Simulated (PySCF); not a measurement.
## Spin–spin coupling calculation of C₅H₈

The run: spin–spin coupling calculation of C₅H₈ (2,3-pentadiene), SMILES CC=C=CC. Method and program: CAM-B3LYP/MINI indirect spin-spin coupling, non-relativistic, IEF-PCM chloroform (PySCF 2.14.0).

The geometry comes from this level: GFN2-xTB. It belongs to a series of runs on one base structure; here: solvent chloroform; CAM-B3LYP/MINI; aux def2-universal-jkfit.

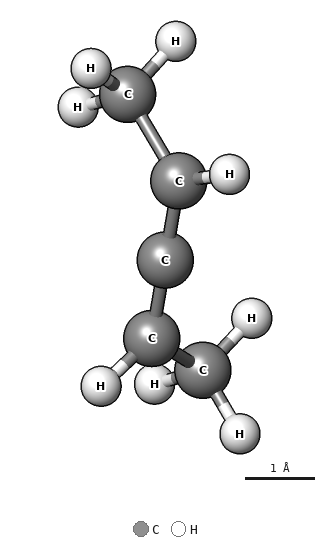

Fig. 1: The input geometry (ball-and-stick view, seen at an oblique angle). Bond lengths as drawn: C–C 1.30 to 1.50 Å and C–H 1.08 to 1.09 Å.

### Input file
```
{"job": {"kind": "j", "xc": "CAM-B3LYP", "basis": "MINI", "solvent": "chloroform", "scf": {"aux": "def2-universal-jkfit"}}, "charge": 0, "multiplicity": 1}
C      2.305397     0.127277     0.346333
C      1.222472     0.062349    -0.689611
C      0.003787    -0.314516    -0.453188
C     -1.215100    -0.677856    -0.197363
C     -2.311167     0.261968     0.209072
H      3.126943    -0.533868     0.071406
H      2.698334     1.141643     0.413246
H      1.926051    -0.168974     1.320867
H      1.514730     0.347028    -1.693894
H     -1.498218    -1.720888    -0.280860
H     -3.127779     0.218788    -0.511433
H     -1.942422     1.282865     0.264759
H     -2.707418    -0.025329     1.182939
```

The first line tells a small driver script what to run in PySCF; the rest is the geometry in Å.

Machine: 1 CPU thread, shared host.

Launch command:
```bash
OMP_NUM_THREADS=1 python <driver script> task.json out
```

### Log
```
final grid: 99016 points
cycle   1  E = -193.4979074276  dE =  9.095e-01  |g| = 1.104e-01  |ddm| = 5.368e+00
cycle   2  E = -193.5039682061  dE = -6.061e-03  |g| = 3.709e-02  |ddm| = 3.100e-01
cycle   3  E = -193.5042236177  dE = -2.554e-04  |g| = 2.955e-02  |ddm| = 1.005e-01
cycle   4  E = -193.5044863564  dE = -2.627e-04  |g| = 2.321e-03  |ddm| = 4.315e-02
cycle   5  E = -193.5044882069  dE = -1.850e-06  |g| = 5.766e-04  |ddm| = 4.577e-03
cycle   6  E = -193.5044883296  dE = -1.227e-07  |g| = 8.292e-05  |ddm| = 1.049e-03
cycle   7  E = -193.5044883322  dE = -2.605e-09  |g| = 2.013e-05  |ddm| = 1.712e-04
cycle   8  E = -193.5044883323  dE = -1.419e-10  |g| = 3.068e-06  |ddm| = 4.052e-05
converged SCF energy = -193.5044883323

Indirect spin-spin couplings (Hz)
  i      j    bonds     total        FC       PSO       DSO        SD
  0 C    1 C    1     27.797    28.758    -1.146     0.185         -
  0 C    2 C    2     -3.960    -3.730    -0.197    -0.034         -
  0 C    3 C    3      4.162     4.221    -0.001    -0.057         -
  0 C    4 C    4     -1.494    -1.467     0.008    -0.035         -
  0 C    5 H    1     72.996    72.090     0.147     0.759         -
  0 C    6 H    1     72.950    72.042     0.148     0.760         -
  0 C    7 H    1     72.604    71.714     0.109     0.780         -
  0 C    8 H    2     -3.926    -3.504    -0.123    -0.298         -
  0 C    9 H    4     -2.687    -2.473     0.003    -0.218         -
  0 C   10 H    5      1.356     1.550     0.022    -0.215         -
  0 C   12 H    5      1.565     1.684     0.006    -0.125         -
  1 C    2 C    1     61.081    68.258    -7.404     0.227         -
  1 C    3 C    2     -1.127    -0.331    -0.672    -0.124         -
  1 C    4 C    3      4.163     4.222    -0.001    -0.057         -
  1 C    5 H    2     -6.178    -6.142     0.109    -0.144         -
  1 C    6 H    2     -6.089    -6.054     0.106    -0.141         -
  1 C    7 H    2     -4.602    -4.292    -0.140    -0.170         -
  1 C    8 H    1     93.347    92.131     0.186     1.029         -
  1 C    9 H    3      6.895     7.423    -0.140    -0.388         -
  1 C   10 H    4     -1.812    -1.518    -0.029    -0.266         -
  1 C   11 H    4     -0.394    -0.281    -0.070    -0.043         -
  1 C   12 H    4     -1.726    -1.418    -0.038    -0.270         -
  2 C    3 C    1     61.110    68.285    -7.402     0.227         -
  2 C    4 C    2     -3.961    -3.730    -0.196    -0.034         -
  2 C    5 H    3      4.322     4.716    -0.065    -0.329         -
  2 C    6 H    3      4.560     4.957    -0.062    -0.335         -
  2 C    7 H    3      2.099     2.227    -0.224     0.096         -
  2 C    8 H    2     -8.774    -6.948    -1.471    -0.355         -
  2 C    9 H    2     -8.751    -6.926    -1.469    -0.357         -
  2 C   10 H    3      4.318     4.712    -0.063    -0.331         -
  2 C   11 H    3      2.098     2.225    -0.224     0.097         -
  2 C   12 H    3      4.567     4.963    -0.064    -0.333         -
  3 C    4 C    1     27.754    28.715    -1.146     0.185         -
  3 C    5 H    4     -1.828    -1.534    -0.030    -0.265         -
  3 C    6 H    4     -1.707    -1.399    -0.037    -0.271         -
  3 C    7 H    4     -0.395    -0.282    -0.070    -0.043         -
  3 C    8 H    3      6.893     7.421    -0.140    -0.388         -
  3 C    9 H    1     93.371    92.156     0.185     1.030         -
  3 C   10 H    2     -6.155    -6.118     0.107    -0.144         -
  3 C   11 H    2     -4.606    -4.296    -0.141    -0.169         -
  3 C   12 H    2     -6.117    -6.084     0.108    -0.141         -
  4 C    5 H    5      1.372     1.566     0.022    -0.215         -
  4 C    6 H    5      1.548     1.668     0.006    -0.126         -
  4 C    8 H    4     -2.688    -2.474     0.003    -0.218         -
  4 C    9 H    2     -3.936    -3.514    -0.124    -0.297         -
  4 C   10 H    1     73.012    72.106     0.147     0.759         -
  4 C   11 H    1     72.643    71.754     0.109     0.781         -
  4 C   12 H    1     72.945    72.037     0.148     0.760         -
  5 H    6 H    2    -10.704    -9.139     0.730    -2.295         -
  5 H    7 H    2     -9.279    -7.671     0.701    -2.309         -
  5 H    8 H    3      1.440     1.958     0.180    -0.698         -
  5 H    9 H    5      2.310     2.945     0.067    -0.702         -
  5 H   10 H    6     -0.859    -0.154     0.169    -0.875         -
  5 H   11 H    6     -0.733    -0.131     0.147    -0.749         -
  5 H   12 H    6     -0.933    -0.326     0.126    -0.733         -
  6 H    7 H    2     -9.261    -7.654     0.701    -2.307         -
  6 H    8 H    3      1.464     1.969     0.175    -0.680         -
  6 H    9 H    5      1.612     2.600     0.181    -1.170         -
  6 H   10 H    6     -0.930    -0.320     0.127    -0.736         -
  6 H   11 H    6     -0.181    -0.139    -0.046     0.004         -
  6 H   12 H    6     -0.587    -0.117     0.069    -0.538         -
  7 H    8 H    3      4.131     6.340     0.564    -2.773         -
  7 H   10 H    6     -0.731    -0.130     0.146    -0.748         -
  7 H   12 H    6     -0.178    -0.140    -0.048     0.010         -
  8 H    9 H    4     -5.355    -4.156     0.100    -1.299         -
  8 H   10 H    5      2.282     2.920     0.068    -0.706         -
  8 H   12 H    5      1.645     2.633     0.181    -1.169         -
  9 H   10 H    3      1.463     1.970     0.176    -0.684         -
  9 H   11 H    3      4.120     6.330     0.564    -2.774         -
  9 H   12 H    3      1.446     1.956     0.177    -0.688         -
 10 H   11 H    2     -9.254    -7.641     0.702    -2.315         -
 10 H   12 H    2    -10.714    -9.153     0.729    -2.291         -
 11 H   12 H    2     -9.259    -7.650     0.701    -2.309         -
```

### Summary

- outcome: converged
- total energy: −193.504488 hartree
- HOMO: −10.71 eV
- LUMO: 0.22 eV
- dipole moment: 0.19 D
- wall time: 2.9 s
- peak memory: 0.47 GiB

### Notes

Settings chosen away from the usual ones: solvent chloroform; CAM-B3LYP/MINI; aux def2-universal-jkfit.

Hardware: one thread of Arm Neoverse V2. The machine was shared with other jobs.
